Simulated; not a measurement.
# MnAl3: one candidate structure

Where does MnAl3 go from the start given, Li3N type (P6/mmm, No. 191)?

Computed with an electronic-structure code (DFT PBE, scalar-relativistic, plane waves, PAW, unless a step's input says otherwise).

## Step 1: The structure to begin with

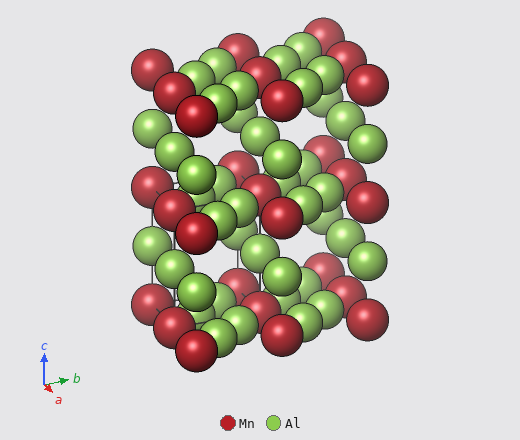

The starting structure, seen slightly off an axis (manganese red, aluminium green). 2×2×2 cells are drawn. Atoms on the faces are drawn again on the opposite ones.

Structure file:

```
Mn Al
1.0
     4.05276    0.00000    0.00000
    -2.02638    3.50979    0.00000
     0.00000    0.00000    4.27726
Mn Al
1 3
Direct
  0.00000 0.00000 0.00000
  0.00000 0.00000 0.50000
  0.33333 0.66667 0.00000
  0.66667 0.33333 0.00000
```

## Step 2: Probe: one point at the start

Contents of input.yaml:

```yaml
crystal:
  lattice:
    - [4.0527560388, 0.0, 0.0]
    - [-2.0263780194, 3.509789685, 0.0]
    - [0.0, 0.0, 4.2772634402]
  atoms:
    - { symbol: Mn, position: [0.0, 0.0, 0.0], spin: 4.0 }
    - { symbol: Al, position: [0.0, 0.0, 0.5] }
    - { symbol: Al, position: [0.3333333333, 0.6666666667, 0.0] }
    - { symbol: Al, position: [0.6666666667, 0.3333333333, 0.0] }
basis:
  ecutwfc: 420
kpoints:
  mp_grid: { grid: [6, 6, 4] }
hamiltonian:
  xc: pbe
scf:
  occupations: { method: gaussian, width: 0.1 }
  lower_state_search: "off"
output:
  forces: true
  stress: true
  eigenvalues: true
  populations: true
magnetization:
  spin_polarized: true
```

Launch:

```console
$ dft run input.yaml --threads 1 --pin off --max-ram 2560MiB --backend cpu --events-out ev --progress --plain --runs-dir out
```

Log (excerpt; [...] marks lines left out):

```text
[...]
SCF converged after 22 iterations
Magnetization: 0.0008 μB (12.0004 up, 11.9996 down)
Absolute magnetization: 0.0009 μB (∫|ρ↑−ρ↓|, with the PAW one-centre terms)
Spin contamination: 0.0000 ħ² per cell (⟨S²⟩ above its minimum at these occupations)
Per-site moments (μB) at R_I (Å): [(0.0005940917264709248, 0.8821855845412501), (-4.579445117297368e-6, 0.8821855845412501), (1.4271454944101911e-5, 0.9651921633669686), (1.4271454944101911e-5, 0.9651921633669686)]
Free energy (F): -5509.620280 eV
[...]
E sigma→0 (E₀):  -5509.612415 eV
Entropy (-TS):   -0.015731 eV (-3.933 meV/atom)
Fermi energy:    8.947708 eV
[...]
--- Forces (eV/Å), atoms counted from 1 ---
[...]
  atom   4  Al    -0.00000000    -0.00000000    -0.00000000
[...]
--- Stress (GPa, compression-positive) ---
       29.932156       0.000000       0.000000
       -0.000000      29.932156       0.000000
        0.000000       0.000000      23.947337
  P = ⅓ Tr σ = 27.9372 GPa (279.372 kbar)
--- Band table (eV; the first three rows and the last of 42) ---
  k-point 0 ↑: bands = ["-68.7455", "-37.6424", "-37.6424", "-37.5527", "-0.8499", "5.6029", "6.4247", "6.4247", "6.9991", "8.6938", "8.6938", "10.2181", "10.2181", "11.2798", "13.0998", "13.4534", "13.4534", "15.5115"]
[...]
--- Löwdin populations: 4 sites ---
  site symbol       q [e]    m [muB]
     0     Mn     15.1343     0.0007
     1     Al      2.7880    -0.0000
     2     Al      2.9181     0.0000
     3     Al      2.9181     0.0000
  spilling = 0.010059 (of n_electrons = 24.000000)
```

Wall time 6.7 s (1 thread of Arm Neoverse V2, shared host); peak memory 0.32 GiB.

Per atom:

| atom | Löwdin electrons |
| --- | --- |
| Mn1 | 15.13 |
| Al2 | 2.79 |
| Al3 | 2.92 |
| Al4 | 2.92 |

The Löwdin counts miss 0.24 of the 24 electrons, which the atomic orbitals do not span, so they are no charges.

The probe gives pressure 27.9 GPa, largest force 0.00 eV/Å, gap on this mesh none (metal). With stress or forces this large, a rough relaxation on a coarse mesh goes ahead of the careful one.

(Continued in part 2 of 3.)
